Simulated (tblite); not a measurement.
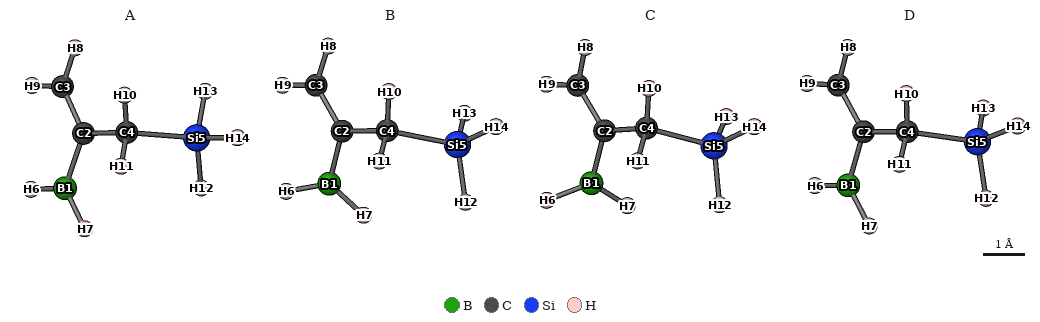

4 geometries from one relaxation of C3H9BSi, in shuffled order. Style: ball-and-stick. Shown at a tilt.

All numbers below come from GFN2-xTB geometry optimisation, gas phase in tblite. 

> Order the frames from highest to lowest energy.

C, B, D, A. They are steps 0, 31, 58, 120, at +7.62 kcal/mol, +1.42 kcal/mol, +0.38 kcal/mol relative to the last. After 120 geometry steps the energy has fallen by 7.62 kcal/mol. The largest move after the best rigid fit is that of H7, 1.41 Å. By element the largest moves are H 1.41 Å, B 0.34 Å, Si 0.22 Å, C 0.18 Å. Near-neighbour distances that change, for instance: C4–Si5 1.847 → 1.906 Å, C4–H11 1.141 → 1.090 Å, Si5–H13 1.489 → 1.465 Å, B1–H6 1.192 → 1.170 Å. Among the angles between lasting bonds that change: H6–B1–H7 125.9° → 119.6°, Si5–C4–H11 104.5° → 109.0°, C2–B1–H6 115.5° → 119.9°. Among other motions, groups turn about B1–C2 by about 55°. Cost: 0.93 s on 1 thread of Arm Neoverse N1, with other jobs on the host.
